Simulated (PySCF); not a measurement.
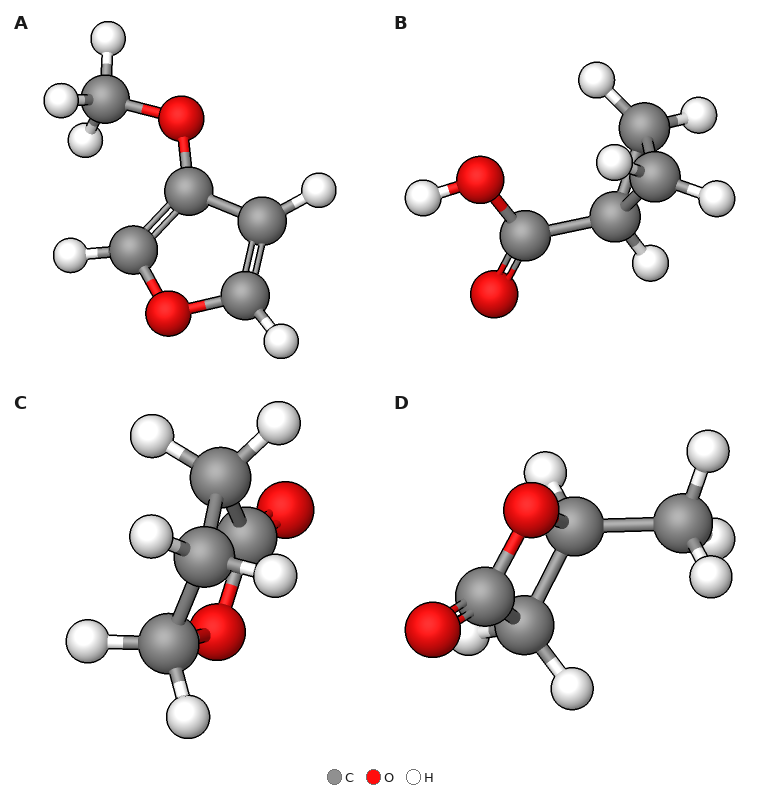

Simulated data, not a measurement (program: PySCF).

```xyz
12
charge 0, multiplicity 1
O     2.2228   -1.3742    0.2072
C     1.1763   -0.8221    0.0564
C     0.8503    0.6525    0.2144
C    -0.6649    0.6611    0.3307
C    -1.0341   -0.5746   -0.4858
O     0.0522   -1.4754   -0.3174
H     1.2019    1.1677   -0.6964
H     1.3991    1.0801    1.0630
H    -0.9661    0.5235    1.3810
H    -1.1458    1.5757   -0.0420
H    -1.1394   -0.3378   -1.5593
H    -1.9524   -1.0766   -0.1517
```

Question: Which panel shows the molecule in this file?

Answer: C. The file holds C4H6O2, `O=C1CCCO1`.

Time and hardware: 4 timed runs behind this (inputs of 12 to 13 atoms) took 27 to 50 s of wall time each, on one thread (processor not recorded).
